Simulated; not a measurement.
**BH$_{3}$O$_{3}$: energy and gradient calculation**

System: BH$_{3}$O$_{3}$, SMILES OB(O)O.
Method: r2SCAN/cc-pVTZ-DK, RKS, sfX2C.

The geometry comes from this level: PBE0-D4/def2-TZVP. Figures and captions count atoms from 1; the log counts them from 0 in places.

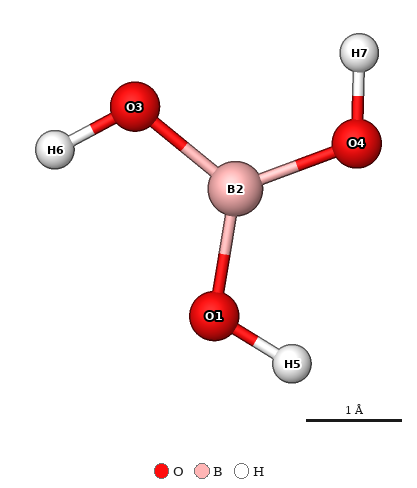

Fig. 1: The structure as given in the input (ball-and-stick view, seen on its broad side; atoms are numbered from 1 in the order of the input). Bond lengths as drawn: B–O 1.37 Å and H–O 0.96 Å.

Input file
```yaml
crystal:
  periodic: [false, false, false]
  atoms:
    - symbol: O
      position_ang: [-1.329950, -0.251650, 0.184550]
    - symbol: B
      position_ang: [-0.000000, 0.000000, -0.000010]
    - symbol: O
      position_ang: [0.430260, 1.279290, -0.210830]
    - symbol: O
      position_ang: [0.899670, -1.027640, 0.026210]
    - symbol: H
      position_ang: [-1.506600, -1.184610, 0.322580]
    - symbol: H
      position_ang: [-0.292710, 1.910130, -0.207270]
    - symbol: H
      position_ang: [1.799320, -0.725540, -0.115220]
basis:
  gaussian:
    orbitals: cc-pVTZ-DK
hamiltonian:
  xc: r2scan
  pseudopotentials: {relativity: scalar}
output: {forces: true, orbitals: {seedname: orbitals}}
```

Launched with:
```bash
dft run molecule.yaml --threads 1 --pin off --max-ram 2610MiB --events-out events.jsonl --progress --plain --runs-dir runs
```

Log
```
Functional definition: r2SCAN
  name "r2SCAN"
  parameter k0 = 0.174
  parameter k1 = 0.065
  parameter a1 = 4.9479
  exchange = r2scan_x(k0 = k0, k1 = k1, a1 = a1)
  correlation = r2scan_c
894 factors; their error is unknown
mean field evaluation 1: about -6864.1323 eV, gradient 8.4e1 eV
mean field evaluation 2: about -6849.2361 eV, gradient 1.3e2 eV
mean field evaluation 4: about -6874.6327 eV, gradient 2.3e0 eV
mean field evaluation 8: about -6874.6232 eV, gradient 2.8e-2 eV
mean field -6874.62323066 eV, -252.6377439397 hartree, gradient 3.4e-5 eV, S^2 0.000000; 0 other end points of the search recorded, 0 dependent functions left out
the calculation of the forces begins
reference -6874.62324034 eV, -252.6377442955 hartree; 16, 16 occupied and 146, 146 virtual orbitals, 894 factors
Total energy: -6874.62324034 eV, -252.6377442955 hartree
Relativity: scalar
Atom 0 at    -1.329950    -0.251650     0.184550 Å, force    -0.157718     0.054339     0.011360 eV/Å
Atom 1 at    -0.000000     0.000000    -0.000010 Å, force    -0.000527     0.000123    -0.000142 eV/Å
Atom 2 at     0.430260     1.279290    -0.210830 Å, force     0.124565     0.108704    -0.027933 eV/Å
Atom 3 at     0.899670    -1.027640     0.026210 Å, force     0.033206    -0.163686     0.016932 eV/Å
Atom 4 at    -1.506600    -1.184610     0.322580 Å, force     0.012450    -0.064498     0.006674 eV/Å
Atom 5 at    -0.292710     1.910130    -0.207270 Å, force    -0.062364     0.022423     0.004309 eV/Å
Atom 6 at     1.799320    -0.725540    -0.115220 Å, force     0.050388     0.042595    -0.011200 eV/Å
Dipole moment:     0.000023    -0.000007     0.000058 e Å
```

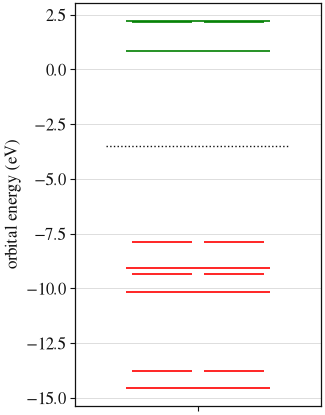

Fig. 2: Orbital energies near the frontier; the dotted line parts filled from empty levels, and levels within 0.02 eV of each other stand side by side. Highest filled −7.87 eV, lowest empty 0.86 eV, 8.73 eV apart.

Key numbers

- outcome: converged
- total energy: −252.637744 hartree
- basis functions: 162
- largest force: 0.168 eV/Å
- SCF solution under orbital rotations: stable
- HOMO: −7.87 eV
- LUMO: 0.86 eV
- dipole moment: 0.00 D
- hardware: 1 thread of AMD EPYC (Zen 5), 32 GiB of memory available, shared host
- wall time: 1.7 s
- peak memory: 0.18 GiB
